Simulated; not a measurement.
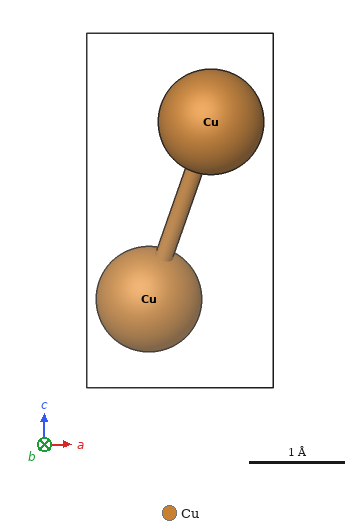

The input geometry (ball-and-stick view of the cell of the calculation, along the b axis). An atom can appear more than once, as a periodic image. Near neighbours in the periodic cell (some may lie outside the picture): Cu has 12 Cu at 2.26 to 2.28 Å.

**Run report: Cu, geometry relaxation**

- system: Cu (P6₃/mmc, 2 atoms in the cell)
- method: DFT, LDA, plane waves, PAW, no spin polarisation

The input:
```yaml
crystal:
  lattice:
    - [2.2636314152, 0.0, 0.0]
    - [-1.1318157076, 1.9603623103, 0.0]
    - [0.0, 0.0, 3.7315867336]
  atoms:
    - { symbol: Cu, position: [0.3333333333, 0.6666666667, 0.25] }
    - { symbol: Cu, position: [0.6666666667, 0.3333333333, 0.75] }
kpoints:
  mp_grid: { grid: [17, 17, 10] }
scf:
  occupations: { method: fermi_dirac, width: 0.1 }
  initial_density: { chi_scale: 0.3 }
hamiltonian:
  xc: lda
  pseudopotentials: { kind: paw }
output:
  forces: true
  stress: true
  write_density: true
  write_potential: true
  elf: true
  volumetric_format: npy
relax:
  f_tol: 0.005
  max_steps: 30
  cell: { stress_tol: 0.15, fix: [volume] }
```

Run as:
```bash
dft run input.yaml --threads 1 --pin off --max-ram 2048MiB --backend cpu --events-out ev --progress --plain --runs-dir out
```

The program's output:
```
Engine: dft, aarch64-unknown-linux-gnu
Pseudopotentials: kind: paw
Pseudopotential: Cu, paw, valence charge 19, recommended cutoff 420 eV (normal), Cu.paw
Functional definition: SPW92
  exchange = slater_x
  correlation = pw_c
Crystal: 2 atoms, lattice volume = 16.559 Å³
Basis set: ecut = 420 eV, 313 PW (Γ)
Bands: 23, of which v1, the nominal top of the filled ones, is band 19 counted from 1 (18 counted from 0)
Symmetry: 24 space group operations
Space group: P63/mmc (ITA 194), of the structure as read, at distance tolerance 2.5e-5 Å
k-points: 198 of 2890
Non-local potential: Cu, projectors of the file, l = 0: 3, l = 1: 2, l = 2: 3, l = 3: 1
PAW form: soft (Blöchl's): semilocal exchange-correlation on the pseudo side does not see the compensation charge
PAW frozen core: Cu, regenerated for the run's functional, and the local potential with it (the file was generated under x = pbe(κ = 0.804, μ = 0.2195149727645171), c = pbe(β = 0.06672455060314922))
PAW one-centre angular grid: Cu, 590 points (default); XC on 64 Gauss nodes
Initial density: superposition of atomic densities (chi_scale 0.3, normalization cell)
Initial wavefunctions: pseudopotential atomic-orbital guess
Functional: x = slater, c = lda
SCF iter   1: F=—  HF=-13112.524677 eV  |F-HF|=—  |Δ(HF+E_count)|=         —  Δρ=3.27e-1  dr2=9.80e0  ethr=3.10e-3  ⟨swp⟩=5.4  Hψ=17282  notcnv=0
preconditioner: auto → none  [metal: Δε(μ)=0.057 eV  Ē_g=13.465 eV  σ=0.100 eV  W_gap=0.14  n_scr=2 (ndim 8)  ℏωp=42.8 eV  f_vac=0.000  D(μ)=0.60/eV (n_scr^D=2)  sad-step TF]
SCF iter   2: F=—  HF=-13110.747942 eV  |F-HF|=—  |Δ(HF+E_count)|=    1.78e0  Δρ=1.36e-1  dr2=1.89e0  ethr=3.10e-3  ⟨swp⟩=2.9  Hψ=9691  notcnv=0  defer=6
SCF iter   3: F=—  HF=-13110.191516 eV  |F-HF|=—  |Δ(HF+E_count)|=   5.56e-1  Δρ=3.18e-2  dr2=1.02e-1  ethr=3.10e-3  ⟨swp⟩=2.2  Hψ=6961  notcnv=0  defer=6
SCF iter   4: F=—  HF=-13110.168504 eV  |F-HF|=—  |Δ(HF+E_count)|=   2.30e-2  Δρ=2.89e-3  dr2=2.71e-4  ethr=2.67e-4  ⟨swp⟩=2.2  Hψ=7485  notcnv=0  defer=9
SCF iter   5: F=—  HF=-13110.171840 eV  |F-HF|=—  |Δ(HF+E_count)|=   3.34e-3  Δρ=4.52e-4  dr2=1.56e-5  ethr=7.13e-7  ⟨swp⟩=2.1  Hψ=8764  notcnv=0  defer=9
SCF iter   6: F=—  HF=-13110.171836 eV  |F-HF|=—  |Δ(HF+E_count)|=   4.32e-6  Δρ=8.58e-6  dr2=3.99e-9  ethr=2.63e-10  ⟨swp⟩=7.4  Hψ=33913  notcnv=0
SCF iter   7: F=-13110.171836 eV  HF=-13110.171836 eV  |F-HF|=1.31e-10  |Δ(HF+E_count)|=   7.22e-9  Δρ=1.16e-6  dr2=1.41e-10  ethr=1.05e-11  ⟨swp⟩=4.9  Hψ=27443  notcnv=0
SCF 1 converged in 7 iterations: F = -13110.171836 eV  dr2 = 1.41e-10
  greatest PAW one-centre occupation: 1.000 electrons in one spin orbital (limit 2), on the Cu atom at site 1 (counted from 0), in its partial waves of l = 0
relax step   1: F+E_penalty+E_count = -13110.17183588 eV  Δ(F+E_penalty+E_count) = +0.000e0 eV  max|allowed force component| = 4.163e-17 eV/Å  Δτ_max = 0.0000 Å  P = +101.537 GPa  Ω = 16.559 Å³  fix = [volume]  reactions: volume +101.537 GPa  (7 SCF iters, accepted)
Initial density: handed on by an earlier stage of this run
Initial wavefunctions: those handed on with the density
iter 1 solved again at ethr=1.98e-9 eV; its pass at ethr=3.10e-3 eV (dr2=7.51e-7 eV) is discarded
SCF iter   1: F=—  HF=-13110.171978 eV  |F-HF|=—  |Δ(HF+E_count)|=         —  Δρ=9.42e-5  dr2=4.10e-7  ethr=1.98e-9  ⟨swp⟩=3.1  Hψ=25287  notcnv=0
preconditioner: auto → none  [metal: Δε(μ)=0.045 eV  Ē_g=14.451 eV  σ=0.100 eV  W_gap=0.11  n_scr=2 (ndim 8)  ℏωp=42.8 eV  f_vac=0.000  D(μ)=0.36/eV (n_scr^D=2)]
iter 2 did not close the SCF: its close was put off for the readings that it lacked (scf_convergence_deferred on its scf_iter line)
SCF iter   2: F=-13110.171978 eV  HF=-13110.171978 eV  |F-HF|=2.82e-8  |Δ(HF+E_count)|=   1.30e-7  Δρ=4.20e-5  dr2=8.19e-8  ethr=1.08e-9  ⟨swp⟩=1.0  Hψ=4554  notcnv=0
iter 3 did not close the SCF: its close was put off for the readings that it lacked (scf_convergence_deferred on its scf_iter line)
SCF iter   3: F=-13110.171978 eV  HF=-13110.171978 eV  |F-HF|=2.03e-9  |Δ(HF+E_count)|=   2.03e-8  Δρ=4.41e-6  dr2=1.56e-9  ethr=2.15e-10  ⟨swp⟩=2.2  Hψ=6345  notcnv=0
iter 4 did not close the SCF: its close was put off for the readings that it lacked (scf_convergence_deferred on its scf_iter line)
SCF iter   4: F=-13110.171978 eV  HF=-13110.171978 eV  |F-HF|=1.46e-11  |Δ(HF+E_count)|=  2.93e-10  Δρ=1.07e-6  dr2=6.05e-11  ethr=4.11e-12  ⟨swp⟩=2.1  Hψ=7093  notcnv=0
iter 5 did not close the SCF: its close was put off for the readings that it lacked (scf_convergence_deferred on its scf_iter line)
SCF iter   5: F=-13110.171978 eV  HF=-13110.171978 eV  |F-HF|=0.00e0  |Δ(HF+E_count)|=  6.73e-11  Δρ=1.57e-7  dr2=9.21e-13  ethr=1.00e-12  ⟨swp⟩=1.0  Hψ=4556  notcnv=0
SCF iter   6: F=-13110.171978 eV  HF=-13110.171978 eV  |F-HF|=0.00e0  |Δ(HF+E_count)|=    0.00e0  Δρ=1.31e-8  dr2=7.50e-15  ethr=1.00e-12  ⟨swp⟩=4.2  Hψ=20320  notcnv=0
SCF 2 converged in 6 iterations: F = -13110.171978 eV  dr2 = 7.50e-15
relax step   2: F+E_penalty+E_count = -13110.17197777 eV  Δ(F+E_penalty+E_count) = -1.419e-4 eV  max|allowed force component| = 3.701e-17 eV/Å  Δτ_max = 0.0000 Å  P = +101.530 GPa  Ω = 16.559 Å³  energy of the carried Pulay correction = +2.609e-8 eV  fix = [volume]  reactions: volume +101.530 GPa  (6 SCF iters, dr2 threshold 2.00e-7 eV, accepted)
iter 1 solved again at ethr=5.88e-9 eV; its pass at ethr=3.10e-3 eV (dr2=2.23e-6 eV) is discarded
SCF iter   1: F=—  HF=-13110.172074 eV  |F-HF|=—  |Δ(HF+E_count)|=         —  Δρ=1.63e-4  dr2=1.22e-6  ethr=5.88e-9  ⟨swp⟩=3.1  Hψ=25319  notcnv=0
preconditioner: auto → none  [metal: Δε(μ)=0.055 eV  Ē_g=14.449 eV  σ=0.100 eV  W_gap=0.14  n_scr=2 (ndim 8)  ℏωp=42.8 eV  f_vac=0.000  D(μ)=0.37/eV (n_scr^D=2)]
SCF iter   2: F=—  HF=-13110.172074 eV  |F-HF|=—  |Δ(HF+E_count)|=   3.89e-7  Δρ=7.28e-5  dr2=2.45e-7  ethr=3.21e-9  ⟨swp⟩=1.0  Hψ=4554  notcnv=0
iter 3 did not close the SCF: its close was put off for the readings that it lacked (scf_convergence_deferred on its scf_iter line)
SCF iter   3: F=-13110.172074 eV  HF=-13110.172074 eV  |F-HF|=2.07e-9  |Δ(HF+E_count)|=   6.14e-8  Δρ=5.07e-6  dr2=1.95e-9  ethr=6.45e-10  ⟨swp⟩=2.2  Hψ=6269  notcnv=0
iter 4 did not close the SCF: its close was put off for the readings that it lacked (scf_convergence_deferred on its scf_iter line)
SCF iter   4: F=-13110.172074 eV  HF=-13110.172074 eV  |F-HF|=3.47e-10  |Δ(HF+E_count)|=  2.46e-10  Δρ=2.20e-6  dr2=3.41e-10  ethr=5.14e-12  ⟨swp⟩=2.1  Hψ=8022  notcnv=0
iter 5 did not close the SCF: its close was put off for the readings that it lacked (scf_convergence_deferred on its scf_iter line)
SCF iter   5: F=-13110.172074 eV  HF=-13110.172074 eV  |F-HF|=4.91e-11  |Δ(HF+E_count)|=  1.64e-11  Δρ=8.36e-7  dr2=4.96e-11  ethr=1.00e-12  ⟨swp⟩=2.7  Hψ=6753  notcnv=0
SCF iter   6: F=-13110.172074 eV  HF=-13110.172074 eV  |F-HF|=0.00e0  |Δ(HF+E_count)|=    0.00e0  Δρ=1.82e-7  dr2=2.42e-12  ethr=1.00e-12  ⟨swp⟩=4.6  Hψ=22391  notcnv=0
SCF 3 converged in 6 iterations: F = -13110.172074 eV  dr2 = 2.42e-12
relax step   3: F+E_penalty+E_count = -13110.17207354 eV  Δ(F+E_penalty+E_count) = -9.577e-5 eV  max|allowed force component| = 3.701e-17 eV/Å  Δτ_max = 0.0000 Å  P = +101.520 GPa  Ω = 16.559 Å³  energy of the carried Pulay correction = +7.133e-8 eV  fix = [volume]  reactions: volume +101.520 GPa  (6 SCF iters, dr2 threshold 2.00e-7 eV, accepted)
Initial wavefunctions: pseudopotential atomic-orbital guess (no wavefunctions were taken with the density)
iter 1 solved again at ethr=9.76e-10 eV; its pass at ethr=3.10e-3 eV (dr2=3.71e-7 eV) is discarded
SCF iter   1: F=—  HF=-13110.172076 eV  |F-HF|=—  |Δ(HF+E_count)|=         —  Δρ=2.28e-4  dr2=1.76e-7  ethr=9.76e-10  ⟨swp⟩=4.4  Hψ=35339  notcnv=0
SCF iter   2: F=—  HF=-13110.172078 eV  |F-HF|=—  |Δ(HF+E_count)|=   1.96e-6  Δρ=1.14e-4  dr2=4.41e-8  ethr=4.64e-10  ⟨swp⟩=1.0  Hψ=4554  notcnv=0
iter 3 did not close the SCF: its close was put off for the readings that it lacked (scf_convergence_deferred on its scf_iter line)
SCF iter   3: F=-13110.172079 eV  HF=-13110.172079 eV  |F-HF|=2.53e-10  |Δ(HF+E_count)|=   7.42e-7  Δρ=1.41e-6  dr2=1.60e-10  ethr=1.16e-10  ⟨swp⟩=1.0  Hψ=4554  notcnv=0
iter 4 did not close the SCF: its close was put off for the readings that it lacked (scf_convergence_deferred on its scf_iter line)
SCF iter   4: F=-13110.172079 eV  HF=-13110.172079 eV  |F-HF|=3.64e-12  |Δ(HF+E_count)|=  6.18e-11  Δρ=5.32e-8  dr2=2.15e-13  ethr=1.00e-12  ⟨swp⟩=2.3  Hψ=6783  notcnv=0
iter 5 did not close the SCF: its close was put off for the readings that it lacked (scf_convergence_deferred on its scf_iter line)
SCF iter   5: F=-13110.172079 eV  HF=-13110.172079 eV  |F-HF|=0.00e0  |Δ(HF+E_count)|=  1.82e-12  Δρ=1.30e-8  dr2=1.27e-14  ethr=1.00e-12  ⟨swp⟩=1.0  Hψ=4554  notcnv=0
iter 6 did not close the SCF: its close was put off for the readings that it lacked (scf_convergence_deferred on its scf_iter line)
SCF iter   6: F=-13110.172079 eV  HF=-13110.172079 eV  |F-HF|=3.64e-12  |Δ(HF+E_count)|=  1.82e-12  Δρ=2.36e-9  dr2=4.60e-16  ethr=1.00e-12  ⟨swp⟩=1.0  Hψ=4554  notcnv=0
SCF iter   7: F=-13110.172079 eV  HF=-13110.172079 eV  |F-HF|=1.82e-12  |Δ(HF+E_count)|=  1.82e-12  Δρ=2.16e-10  dr2=4.18e-18  ethr=1.00e-12  ⟨swp⟩=2.9  Hψ=15164  notcnv=0
SCF 4 converged in 7 iterations: F = -13110.172079 eV  dr2 = 4.18e-18
relax step   4: F+E_penalty+E_count = -13110.17207856 eV  Δ(F+E_penalty+E_count) = -5.024e-6 eV  max|allowed force component| = 2.082e-17 eV/Å  Δτ_max = 0.0000 Å  P = +101.521 GPa  Ω = 16.559 Å³  fix = [volume]  reactions: volume +101.521 GPa  stress off target by 4.91e-3 GPa on what of the cell is left free  SCF on the basis re-selected at this cell (its energy is not comparable with the rows above)  (7 SCF iters)
```

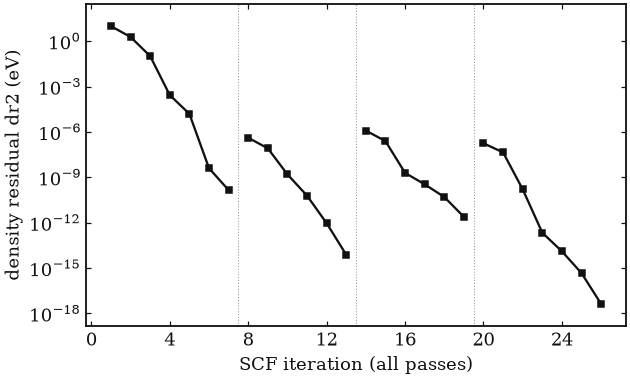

Convergence of the self-consistent field: density residual dr2 against the SCF iteration. The dotted lines part the SCF passes of the relaxation: geometry steps, rejected trials and re-solves on a re-selected basis. The passes take 7, 6, 6 and 7 iterations.

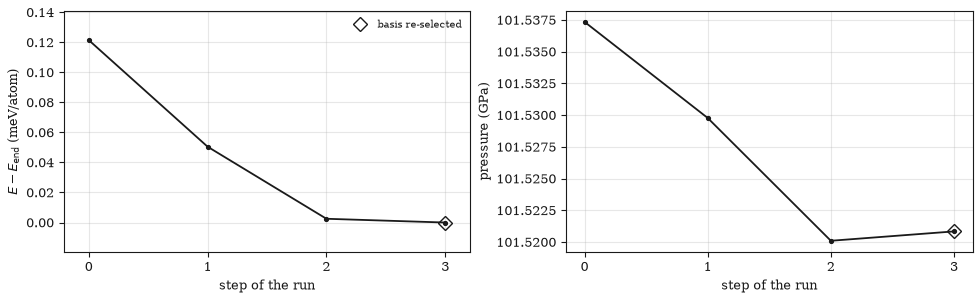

Progress of the relaxation, step by step (the first geometry is step 0 here and step 1 in the log). Over 2 geometry steps the energy falls by 0.1 meV per atom. All forces vanish by symmetry, so only the cell relaxes. Pressure: 101.54 GPa at the start and 101.52 GPa at the end. The atoms keep their places relative to the cell (all moves are under 0.005 Å). The space group stays P6_3/mmc (No. 194). A last SCF at the same geometry on a re-selected plane-wave basis shifts the energy by next to nothing (0.0 meV per atom). (Atoms are counted from 1 in the order of the input.)

```
basis re-selected at this cell: Δ(F+E_penalty+E_count) = -5.024e-6 eV, ΔP = +0.001 GPa vs the last step (what re-selecting the basis moved, of the pressure what is left beyond the Pulay correction that the steps carried, after the strain that the cell walked since its last selection, with what the two solves' SCF thresholds leave and, on support functions, any second-order correction that the steps lacked; it is no measure of the basis error at this ecutwfc). This SCF's stress stands 4.91e-3 GPa from its target on what of the cell is left free (relax.cell.stress_tol is 1.50e-1 GPa) and its largest allowed force component is 2.08e-17 eV/Å (relax.f_tol is 5.00e-3 eV/Å): within both
SCF converged after 7 iterations
Free energy (F): -13110.172079 eV
Harris-Foulkes:  -13110.172079 eV  (|F-HF|=1.82e-12)
Internal energy: -13110.159280 eV  (E = F + TS)
E sigma→0 (E₀):  -13110.165679 eV
Entropy (-TS):   -0.012799 eV (-6.400 meV/atom)
Fermi energy:    25.649390 eV
--- Per-component energies (eV) ---
  E_band       = -424.879648
  E_kinetic    = 613.839217
  E_local      = -6757.355221  (includes V_loc(G=0)·N_el)
  E_nonlocal   = 788.561734
  E_hartree    = 3033.568981
  E_xc         = -185.847863
  E_vxc        = -241.168361  (∫ρ·V_xc dr)
  E_paw        = -3182.551909  (= ΣΔE_a)
  E_vpaw       = -895.895402  (= ΣTr[D̂ρ^β])
  E_aug_tail   = 0.000424  (compensation charges beyond the density's cutoff)
  E_ewald      = -7421.273963
  E_core_change = 0.899320  (= ΣΔE_core)
  E_smearing   = -0.012799  (= −TS)
  E_closure    = 0.000000  (closes the sum)
  Σ components = -13110.172079   (vs F -13110.172079, Δ=0.00e0)
--- Forces (eV/Å), atoms counted from 1 ---
  atom   1  Cu    -0.00000000     0.00000000    -0.00000000
  atom   2  Cu    -0.00000000    -0.00000000     0.00000000
  max |Σ_I F_I| component: 1.16e-17 eV/Å
--- Stress (GPa, compression-positive) ---
      101.523293      -0.000000      -0.000000
       -0.000000     101.523293      -0.000000
       -0.000000      -0.000000     101.515929
  P = ⅓ Tr σ = 101.5208 GPa (1015.208 kbar)
--- Band table (eV; the first three rows and the last of 198) ---
  k-point 0: bands = ["-87.3200", "-87.2475", "-45.3133", "-44.9664", "-44.9664", "-44.9105", "-44.9105", "-44.9033", "13.0281", "17.8654", "21.0195", "21.1491", "21.1491", "21.5180", "21.5180", "22.0604", "22.0604", "23.2664", "23.3380", "23.3380", "31.3364", "49.8461", "53.0655"]
  k-point 1: bands = ["-87.3182", "-87.2493", "-45.3035", "-44.9650", "-44.9650", "-44.9135", "-44.9118", "-44.9118", "13.1460", "17.8229", "20.9878", "21.1219", "21.1219", "21.4873", "21.4873", "22.1293", "22.1293", "22.8513", "23.3303", "23.3303", "31.9982", "49.7925", "52.0922"]
  k-point 2: bands = ["-87.3131", "-87.2545", "-45.2748", "-44.9611", "-44.9611", "-44.9431", "-44.9158", "-44.9158", "13.4952", "17.6545", "20.8995", "21.0696", "21.0696", "21.4050", "21.4050", "21.9673", "22.3025", "22.3025", "23.3007", "23.3007", "33.6607", "49.1352", "50.3816"]
  k-point 197: bands = ["-87.2272", "-87.2272", "-45.2433", "-45.2433", "-45.1567", "-45.1567", "-44.9853", "-44.9853", "19.3794", "19.3794", "19.8348", "19.8348", "20.5866", "20.5866", "22.0060", "22.0060", "23.3975", "23.3975", "30.2709", "30.2709", "32.8062", "32.8062", "35.6860"]
--- Relaxed structure (3 steps of the walk, 3 accepted, 1 SCFs on fresh bases) ---
  F+E_penalty+E_count = -13110.17207856 eV   max|allowed force component| = 2.082e-17 eV/Å   (the final SCF, on the basis selected at the relaxed cell)
  cell:  # Å, volume = 16.5591 Å³
    - [2.2661618874504468, 0.0, -2.4943523512505004e-35]
    - [-1.1330809437252234, 1.9625537636201786, -4.0504768927355825e-20]
    - [-4.111929212728618e-35, -7.710159371055925e-20, 3.7232577568635934]
  atoms:
    - { symbol: Cu, position: [0.3333333333333333, 0.6666666666666666, 0.24999999999999997] }
    - { symbol: Cu, position: [0.6666666666666666, 0.3333333333333333, 0.7499999999999999] }
```

Trajectory as extended XYZ (Å, eV, eV/Å), 4 frames, from step=1 to step=4:
```
2
Lattice="2.2636 0.0000 0.0000 -1.1318 1.9604 0.0000 0.0000 0.0000 3.7316" Properties=species:S:1:pos:R:3:forces:R:3 step=1 energy=-13110.17184 pressure_GPa=101.54
Cu    0.0000    1.3069    0.9329    0.0000   0.0000   0.0000
Cu    1.1318    0.6535    2.7987    0.0000   0.0000   0.0000
2
Lattice="2.2646 0.0000 0.0000 -1.1323 1.9612 0.0000 0.0000 0.0000 3.7285" Properties=species:S:1:pos:R:3:forces:R:3 step=2 energy=-13110.17198 pressure_GPa=101.53
Cu    0.0000    1.3074    0.9321    0.0000   0.0000   0.0000
Cu    1.1323    0.6537    2.7964    0.0000   0.0000   0.0000
2
Lattice="2.2662 0.0000 0.0000 -1.1331 1.9626 0.0000 0.0000 0.0000 3.7233" Properties=species:S:1:pos:R:3:forces:R:3 step=3 energy=-13110.17207 pressure_GPa=101.52
Cu    0.0000    1.3084    0.9308    0.0000   0.0000   0.0000
Cu    1.1331    0.6542    2.7924    0.0000   0.0000   0.0000
2
Lattice="2.2662 0.0000 0.0000 -1.1331 1.9626 0.0000 0.0000 0.0000 3.7233" Properties=species:S:1:pos:R:3:forces:R:3 step=4 energy=-13110.17208 pressure_GPa=101.52
Cu    0.0000    1.3084    0.9308    0.0000   0.0000   0.0000
Cu    1.1331    0.6542    2.7924    0.0000   0.0000   0.0000
```

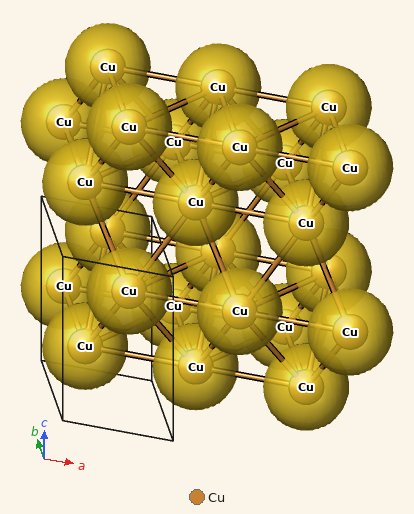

Isosurface of the valence electron density at 1 e/Å³ (yellow), seen at an oblique angle. Sticks mark near contacts. The outline is the cell set on symmetry axes. At this value the density breaks into separate islands; it holds about 85 % of the electrons treated as valence (semicore included). It is pinched off along the Cu–Cu (2.27 Å) contacts. On the grid the lowest density along these lines, outside the cores, is 0.45 e/Å³ (Cu–Cu, 2.27 Å). Core electrons are frozen (PAW), so the fields are smoothed inside the atomic spheres.

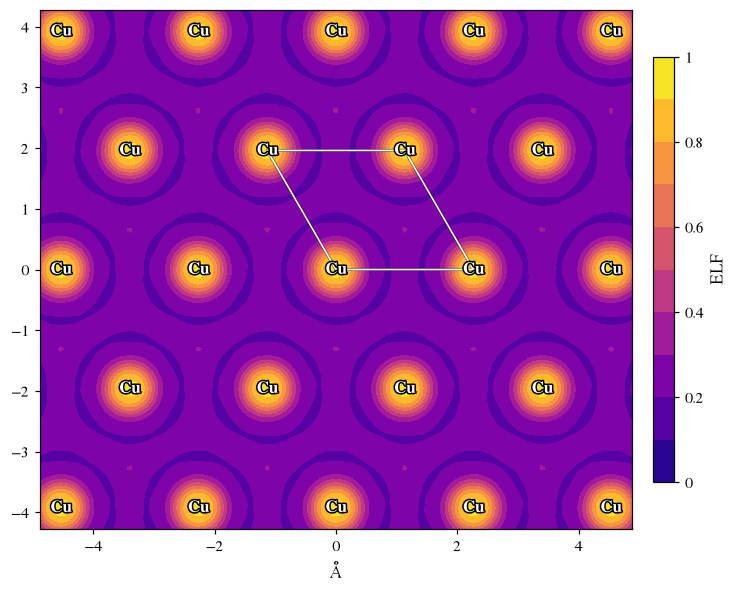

Electron localisation function on the (001) plane of the conventional cell. Cu–Cu (2.27 Å): the ELF is about 0.20 at the midpoint (no localised pair between them). The strong features right at Cu lie inside the PAW spheres (semicore, d or f shells) and say nothing about bonding.

Summary:

```tsv
quantity	value
outcome	converged
space group (tolerance 0.01 Å)	P6₃/mmc (194)
electrons treated	38
free energy	−13110.1721 eV
Fermi energy	25.649 eV
pressure	101.52 GPa
final volume	16.56 Å³
largest force (length of the vector) at the end	under 0.001 eV/Å
final cell	a = 2.266 Å, b = 2.266 Å, c = 3.723 Å, α = 90.00°, β = 90.00°, γ = 120.00°
hardware	1 thread of Arm Neoverse V2, 112 GiB of memory available, shared host
wall time	16 s
peak memory	0.33 GiB
```

Notes:

Settings chosen away from the usual ones: scf.initial_density.chi_scale = 0.3. The cell is under a pressure of 102 GPa at this level, so it is not at its equilibrium volume.
